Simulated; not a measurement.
# C$_{3}$H$_{7}$Al (SMILES C=[CH][AlH][CH3]): what the fields show

Input

```
crystal:
  periodic: [false, false, false]
  atoms:
    - { symbol: C, position_ang: [-0.7542, 1.7156, 0.4222] }
    - { symbol: C, position_ang: [-0.0208, 1.0022, 1.1769] }
    - { symbol: Al, position_ang: [0.6332, -0.7369, 0.5402] }
    - { symbol: C, position_ang: [0.2567, -1.3921, -1.263] }
    - { symbol: H, position_ang: [-1.0893, 1.4301, -0.6027] }
    - { symbol: H, position_ang: [-1.1643, 2.731, 0.7771] }
    - { symbol: H, position_ang: [0.287, 1.3479, 2.1739] }
    - { symbol: H, position_ang: [1.6434, -1.5979, 1.4957] }
    - { symbol: H, position_ang: [0.5453, -0.6656, -1.9809] }
    - { symbol: H, position_ang: [0.6584, -2.39, -1.4066] }
    - { symbol: H, position_ang: [-0.93, -1.5013, -1.3124] }
basis:
  gaussian: { orbitals: "6-31G*" }
hamiltonian:
  xc: pbe0
  dispersion: d4
relax:
  f_tol: 0.015
  max_steps: 40
output:
  orbitals: {}
```

Command:

```sh
dft run input.yaml --threads 1 --pin off --max-ram 2048MiB --backend cpu --events-out ev --progress --plain --runs-dir out
```

The fields are those of the relaxed geometry.

Computed with RKS PBE0-D4/6-31G* in the program.

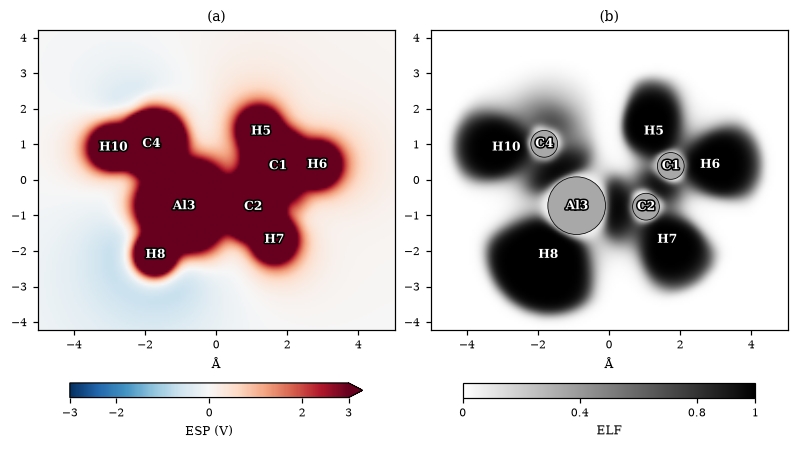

Figure 1. (a) molecular electrostatic potential; (b) ELF on the plane of atoms C1, C2 and Al3. Grey discs cover the atomic cores in the ELF map.

Describe what can be read from this map.

- The plane passes through C, Al and H nuclei.
- C–C (1.34 Å): the ELF peaks at about 0.90 between the atoms; a short, multiple covalent bond.
- C–Al (1.95 Å): the ELF peaks at about 0.95 between the atoms (a shared but strongly polarised pair).
- C–H (1.09 Å): the ELF climbs to about 1 towards the hydrogen, as it does in any bond to H; an ordinary covalent bond to hydrogen.
- Al–H (1.60 Å): the ELF climbs to about 1 towards the hydrogen.
- In this plane, outside the dense part of the molecule, the potential is most negative (−0.7 V) near H8.

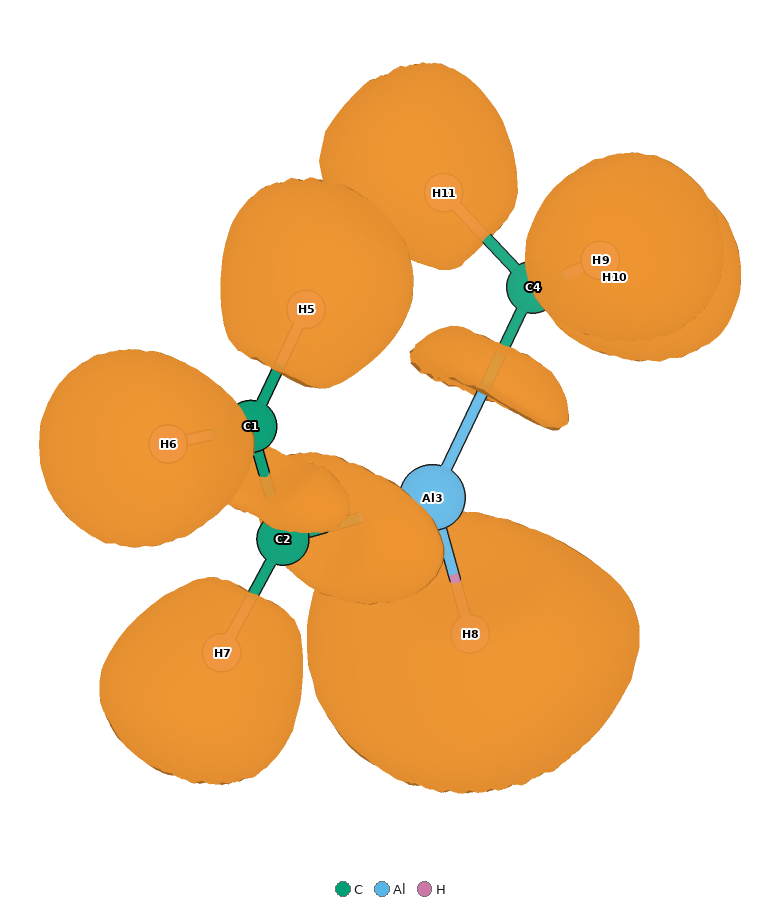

Figure 2. Isosurface of the ELF at 0.85 (orange), seen at an oblique angle. Only the valence region is drawn (cores and ρ < 0.01 e/Å³ removed).

Where are the electrons localised?

The ELF exceeds this value in two regions between bonded Al–C atoms (shared pairs), one region between bonded C–C atoms (shared pairs) and seven regions around hydrogen nuclei.

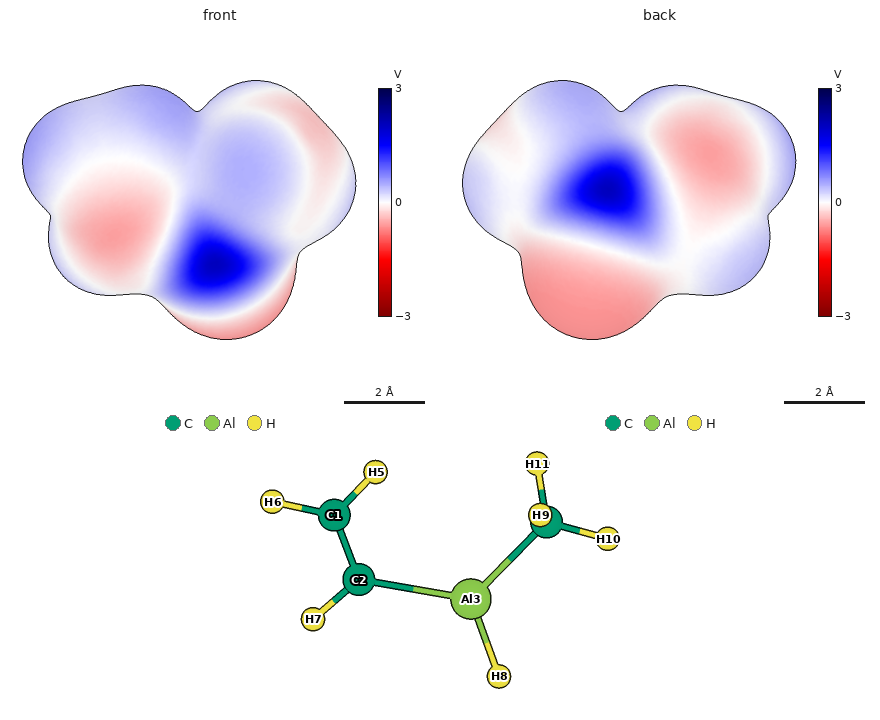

Figure 3. The molecular electrostatic potential painted on the density surface at 0.001 e/bohr³, seen from the front and from behind; the colour scale runs from red (negative) to blue (positive). The bare structure is drawn below in the same view.

Where is the surface potential most negative and most positive?

The most negative region (about −0.6 V) lies over H8, the most positive (about +1.9 V) over Al3.

The PBE0-D4/6-31G* relaxation behind this (11 atoms in its input) took 24 s (wall time) on one thread of Arm Neoverse V1, with a peak memory of 0.15 GiB. The host was shared, and the program was a development build.
